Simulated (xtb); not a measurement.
**GFN0-xTB run of C3H8GaN (SMILES C=C[N](C)[GaH2])**

Aim: the electronic atomisation energy of C3H8GaN at GFN0-xTB, from 5 runs. 

The calculation is run with xtb 6.7.1.

10 further runs of the same task are left out: 10 set aside as unsound or not needed.

## Step 1: The structure to begin with

C3H8GaN has 13 atoms, charge 0, and is taken as a singlet. SMILES: `C=C[N](C)[GaH2]`. Geometry: a GFN2-xTB relaxation, a rough one for these elements and not checked as a minimum. This is one conformer, not always the lowest.

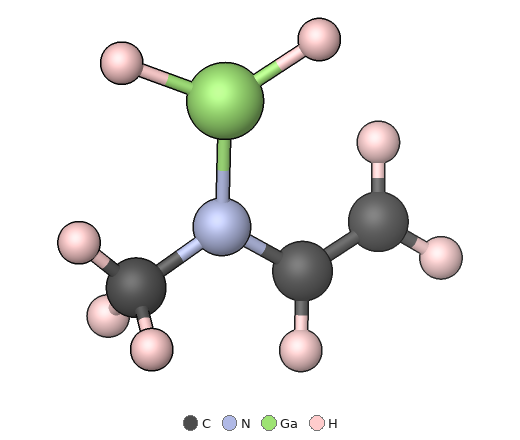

Viewed from a chosen angle; carbon dark grey, nitrogen light blue, gallium green, hydrogen pink.

## Step 2: Energy and forces at GFN0-xTB

.CHRG reads:

```
0
```

.UHF reads:

```
0
```

coord reads:

```
$coord
     -2.176114118813      2.879243415264      1.589977766738  c
     -2.058365283987      0.595150345690      0.543560822487  c
      0.184323886196     -0.548020576141     -0.155883508020  n
      0.081428298710     -3.233226912928     -0.735821558407  c
      3.128384907534      1.259521359324     -0.752073203079  ga
     -3.945823737264      3.746287555764      2.075580688983  h
     -0.457124749547      3.927039859585      1.984722656911  h
     -3.764995844398     -0.494106689806      0.202125106290  h
     -1.206665719619     -3.631241029297     -2.308224872185  h
     -0.529633540949     -4.331724709173      0.907030745298  h
      1.985724211757     -3.857554629982     -1.267571592615  h
      3.291978498143      4.181680454878     -0.929990917712  h
      5.466902089497     -0.493067340437     -1.153432134688  h
$end
```

On the command line:

```sh
$ xtb coord --grad --json --gfn 0 -P 1 > out.txt 2> xtb.err
```

Standard output:

```text
* xtb version 6.7.1
[...]
          :  # basis functions                  42          :
[...]
          :  # electrons                        28          :
[...]
 Zeroth order Hamiltonian       ...        0 min,  0.000 sec ( 12.186%)
[...]
         ::                     SUMMARY                     ::
         :::::::::::::::::::::::::::::::::::::::::::::::::::::
         :: total energy             -15.014011730209 Eh    ::
         :: gradient norm              0.020243804629 Eh/a0 ::
         :: HOMO-LUMO gap              4.453521401513 eV    ::
         ::.................................................::
         :: H0 energy                -15.114379452860 Eh    ::
         :: repulsion energy           0.201033110781 Eh    ::
         :: electrostat energy        -0.071685506764 Eh    ::
         :: -> Gsolv                   0.000000000000 Eh    ::
         ::    -> Gsasa                0.000000000000 Eh    ::
         ::    -> Gshift               0.000000000000 Eh    ::
         :: dispersion energy         -0.003661623951 Eh    ::
         :: short-range corr.         -0.025318257415 Eh    ::
         :: add. restraining           0.000000000000 Eh    ::
         :: total charge              -0.000000000000 e     ::
         :::::::::::::::::::::::::::::::::::::::::::::::::::::
[...]
        14        2.0000           -0.4005389             -10.8992 (HOMO)
        15                         -0.2368750              -6.4457 (LUMO)
[...]
          | TOTAL ENERGY              -15.014011730209 Eh   |
          | GRADIENT NORM               0.020243804629 Eh/α |
          | HOMO-LUMO GAP               4.453521401513 eV   |
           -------------------------------------------------
[...]
```

Standard error:

```text
normal termination of xtb
```

It took 0.039 s on 1 thread of AMD EPYC 9R14 (Zen 4), shared host.

## Step 3: The C atom: a single-point energy at GFN0-xTB

coord reads:

```
$coord angs
     0.0000000     0.0000000     0.0000000  C
$end
```

Run the same way, it converges to -1.87986 Eh (log not shown).

## Step 4: The Ga atom: a single-point energy at GFN0-xTB

coord reads:

```
$coord
      0.000000000000      0.000000000000      0.000000000000  ga
$end
```

Run the same way, it converges to -0.99732 Eh (log not shown).

## Step 5: The H atom: a single-point energy at GFN0-xTB

detailed.inp reads:

```
$chrg 0
$spin 1
$end
```

geom.xyz reads:

```xyz
1

H      0.00000     0.00000     0.00000
```

On the command line:

```sh
$ xtb --json --input detailed.inp --gfn 0 -P 1 -- geom.xyz > run.log 2> xtb.err
```

Standard output:

```text
* xtb version 6.7.1
[...]
          :  # basis functions                   2          :
[...]
          :  # electrons                         1          :
[...]
 Zeroth order Hamiltonian       ...        0 min,  0.000 sec ( 26.075%)
[...]
         ::                     SUMMARY                     ::
         :::::::::::::::::::::::::::::::::::::::::::::::::::::
         :: total energy              -0.438138811313 Eh    ::
         :: gradient norm              0.000000000000 Eh/a0 ::
         :: HOMO-LUMO gap              9.116254400000 eV    ::
         ::.................................................::
         :: H0 energy                 -0.438138811313 Eh    ::
         :: repulsion energy           0.000000000000 Eh    ::
         :: electrostat energy        -0.000000000000 Eh    ::
         :: -> Gsolv                   0.000000000000 Eh    ::
         ::    -> Gsasa                0.000000000000 Eh    ::
         ::    -> Gshift               0.000000000000 Eh    ::
         :: dispersion energy          0.000000000000 Eh    ::
         :: short-range corr.          0.000000000000 Eh    ::
         :: add. restraining           0.000000000000 Eh    ::
         :: total charge              -0.000000000000 e     ::
         :::::::::::::::::::::::::::::::::::::::::::::::::::::
[...]
         1        1.0000           -0.4381388             -11.9224 (HOMO)
         2                         -0.1031226              -2.8061 (LUMO)
[...]
          | TOTAL ENERGY               -0.438138811313 Eh   |
          | GRADIENT NORM               0.000000000000 Eh/α |
          | HOMO-LUMO GAP               9.116254400000 eV   |
           -------------------------------------------------
[...]
```

Standard error:

```text
normal termination of xtb
```

Wall time 0.036 s (1 thread of AMD EPYC 9R14 (Zen 4), shared host).

## Step 6: The N atom: a single-point energy at GFN0-xTB

input.inp reads:

```
$chrg 0
$spin 3
$end
```

in.coord reads:

```
$coord angs
     0.0000000     0.0000000     0.0000000  N
$end
```

Run the same way, it converges to -2.65700 Eh (log not shown).

## Step 7: Results

Level: GFN0-xTB.

| quantity | value |
| --- | --- |
| molecule: total energy | -15.01401 Eh |
| molecule: dipole moment | 1.63 D |
| molecule: HOMO energy | -10.90 eV |
| molecule: LUMO energy | -6.45 eV |
| molecule: HOMO–LUMO gap | 4.45 eV |
| molecule: dispersion energy | -9.61 kJ/mol |
| molecule: largest force on an atom | 0.761 eV/Å |
| molecule: mean polarisability (D4 model) | 89.0 bohr³ |
| C atom: total energy | -1.87986 Eh |
| C atom: dipole moment | 0.00 D |
| C atom: HOMO energy (partly filled) | -9.80 eV |
| C atom: LUMO energy | -9.80 eV |
| C atom: mean polarisability (D4 model) | 12.3 bohr³ |
| Ga atom: total energy | -0.99732 Eh |
| Ga atom: dipole moment | 0.00 D |
| Ga atom: HOMO energy (partly filled) | -4.64 eV |
| Ga atom: LUMO energy | -4.64 eV |
| Ga atom: mean polarisability (D4 model) | 56.3 bohr³ |
| H atom: total energy | -0.43814 Eh |
| H atom: dipole moment | 0.00 D |
| H atom: HOMO energy (partly filled) | -11.92 eV |
| H atom: mean polarisability (D4 model) | 5.0 bohr³ |
| N atom: total energy | -2.65700 Eh |
| N atom: dipole moment | 0.00 D |
| N atom: HOMO energy (partly filled) | -11.54 eV |
| N atom: mean polarisability (D4 model) | 7.5 bohr³ |
| electronic atomisation energy | 60.273 eV |

What this shows: The method runs without spin polarisation, so open shells lack the exchange term that lowers high spin: such energies come out too high. The largest force (molecule) is 0.76 eV/Å: the shape isn't a stationary point for this species at this level. Taking the molecule apart into free atoms costs 60.27 eV (1390 kcal/mol), before zero-point energy and without spin-orbit coupling. Tight-binding and semi-empirical models aren't fitted to free atoms, so this value can be far from the true one.
